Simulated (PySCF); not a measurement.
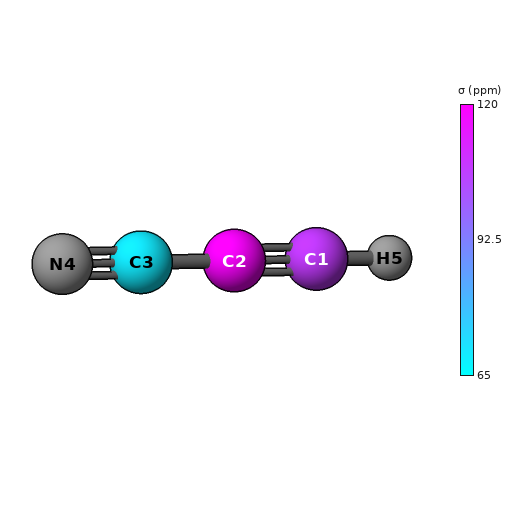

Atoms are coloured by their isotropic NMR shieldings (C only, the others grey). The geometry was computed by an optimisation with PBE0-D3(BJ)/def2-SVP. No frequency run is at hand to confirm it as a minimum. Method: GIAO ωB97X-D/pcSseg-2 NMR shielding, non-relativistic, gas phase (PySCF 2.14.0).

List the isotropic NMR shieldings of the C atoms.

```json
{"atom": "C1", "σ (ppm)": "107.3"}
{"atom": "C2", "σ (ppm)": "118.9"}
{"atom": "C3", "σ (ppm)": "69.3"}
```

The wB97X-D/pcSseg-2 NMR shielding run behind this (5 atoms in its input) needed 7.8 s on one thread of Arm Neoverse V1, with a peak memory of 0.64 GiB. The host was shared, so the time is rough.
